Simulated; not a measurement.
# Band structure of GaAs

A single layer of GaAs with a hexagonal cell, 0.6 Å from its lowest to its highest nuclei, a = 4.043 Å in the plane. These bands were calculated with the PBE functional (a plane-wave cutoff of 420 eV and 6 × 6 × 1 k-points). Dots are the computed points. Zero is the top of the valence band.

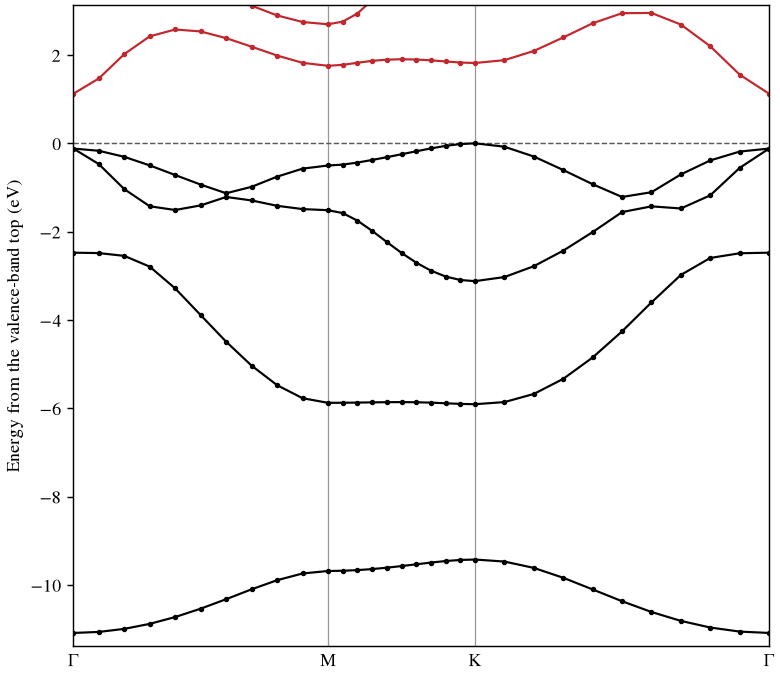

Along this path the valence-band top lies at K and the conduction-band bottom at Γ. That makes an indirect gap of 1.12 eV. Vertical transitions start at 1.24 eV, at Γ. The top valence bands (3 of them) reach down to −5.9 eV. A gap of 3.5 eV parts them from the next set. PBE as a rule gives too small a gap, so the measured one is probably larger. The run leaves out spin–orbit coupling, which splits some of these bands by up to a few tenths of an eV.

```
point  highest filled (eV)  lowest empty (eV)  difference (eV)
    Γ                −0.12               1.12             1.24
    M                −0.50               1.76             2.26
    K                 0.00               1.82             1.82
```

Measured cost: 3.4 s on 4 threads of Arm Neoverse V1, shared host (SCF and bands, PBE, GaAs, 2 atoms, k-mesh 6×6×1, cutoff 420 eV).
